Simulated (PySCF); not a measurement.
**Geometry relaxation, with input and output: AlHCl2**

AlHCl2 (16603-84-2), SMILES [Cl][AlH][Cl], computed with PBE0-D3(BJ)/def2-SVP geometry optimisation, gas phase (PySCF 2.14.0).

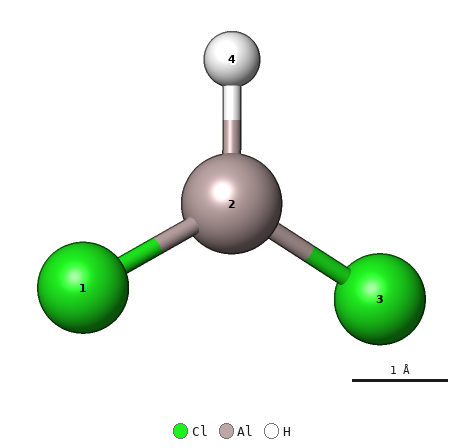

Fig. 1: The structure as given in the input (ball-and-stick view, seen at a tilt; atoms are numbered from 1 in the order of the input). Sticks mark near contacts.

## Input
```
{"job": {"xc": "PBE0", "basis": "def2-SVP", "d3": "d3bj", "grid": 1, "kind": "geom"}, "charge": 0, "multiplicity": 1}
Cl    -1.775118    -0.867280    -0.007609
Al     0.003857     0.096108    -0.012244
Cl     1.798826    -0.836801     0.000795
H     -0.007098     1.617519    -0.026650
```

The first line tells a small driver script what to run in PySCF; the rest is the geometry in Å.

Run as:
```bash
OMP_NUM_THREADS=1 python <driver script> task.json out
```

## The program's output
```
step   0  E = -1162.77761085  max force = 0.023411
step   1  E = -1162.78228387  max force = 0.002293
step   2  E = -1162.78233478  max force = 0.000330
step   3  E = -1162.78233796  max force = 0.000144
optimisation converged
```

## Trajectory as extended XYZ (Å, eV, eV/Å), 4 frames, from step=0 to step=3
```
4
Properties=species:S:1:pos:R:3:forces:R:3 step=0 energy=-31640.79042
Cl   -1.7751   -0.8673   -0.0076   -1.1891  -0.8329   0.0055
Al    0.0039    0.0961   -0.0122   -0.0062   0.8601  -0.0094
Cl    1.7988   -0.8368    0.0008    1.2038  -0.8110   0.0120
H    -0.0071    1.6175   -0.0267   -0.0085   0.7838  -0.0081
4
Properties=species:S:1:pos:R:3:forces:R:3 step=1 energy=-31640.91758
Cl   -1.7828   -0.9482   -0.0058    0.0797   0.0667   0.0002
Al    0.0039    0.1533   -0.0123   -0.0016  -0.0142  -0.0024
Cl    1.8109   -0.9140    0.0040   -0.0775   0.0654   0.0032
H    -0.0100    1.7284   -0.0288   -0.0006  -0.1179  -0.0010
4
Properties=species:S:1:pos:R:3:forces:R:3 step=2 energy=-31640.91897
Cl   -1.7829   -0.9424   -0.0057    0.0151   0.0084   0.0004
Al    0.0039    0.1497   -0.0128   -0.0006  -0.0170  -0.0027
Cl    1.8125   -0.9054    0.0088   -0.0139   0.0105   0.0051
H    -0.0116    1.7169   -0.0334   -0.0006  -0.0019  -0.0027
4
Properties=species:S:1:pos:R:3:forces:R:3 step=3 energy=-31640.91905
Cl   -1.7814   -0.9436   -0.0058   -0.0010  -0.0034  -0.0001
Al    0.0037    0.1491   -0.0134   -0.0005   0.0007  -0.0038
Cl    1.8129   -0.9026    0.0167    0.0021  -0.0003   0.0074
H    -0.0134    1.7158   -0.0406   -0.0005   0.0030  -0.0036
```

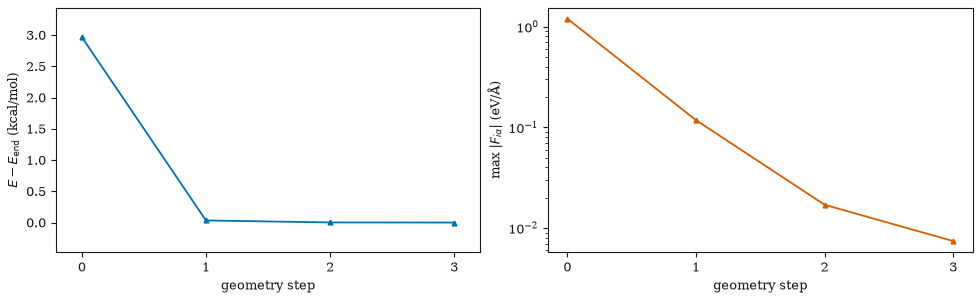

Fig. 2: Progress of the relaxation, step by step (steps are counted from 0).

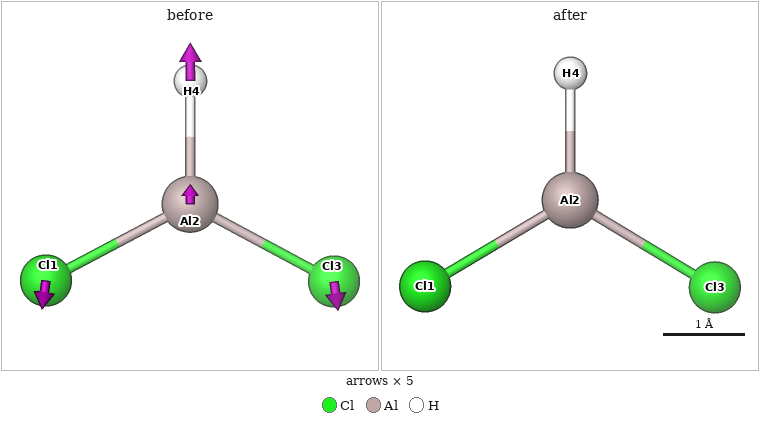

Fig. 3: Before (left) and after (right) the relaxation, at one scale (ball-and-stick view, seen on its broad side). The pink arrows give the displacements, magnified 5 times. The energy falls by 2.97 kcal/mol in 3 geometry steps. Largest force component: 1.2 eV/Å at the start, 0.0074 eV/Å at the end. The largest move after the best rigid fit is that of H4, 0.096 Å. By element the largest moves are H 0.096 Å, Cl 0.075 Å, Al 0.051 Å. Among the contacts that change: Al2–Cl3 2.023 → 2.093 Å, Al2–H4 1.522 → 1.567 Å. Among the angles that change: Cl1–Al2–Cl3 124.1° → 118.4°, Cl1–Al2–H4 118.0° → 120.8°. (Atoms are counted from 1 in the order of the input.)

## Key numbers

- outcome: converged
- total energy: −1162.782338 hartree
- dipole moment: 1.08 D
- point group: C2v
- hardware: 1 CPU thread, shared host
- wall time: 6.6 s
- peak memory: 0.28 GiB

Hardware used: one thread of Arm Neoverse N1. The machine was shared with other jobs.
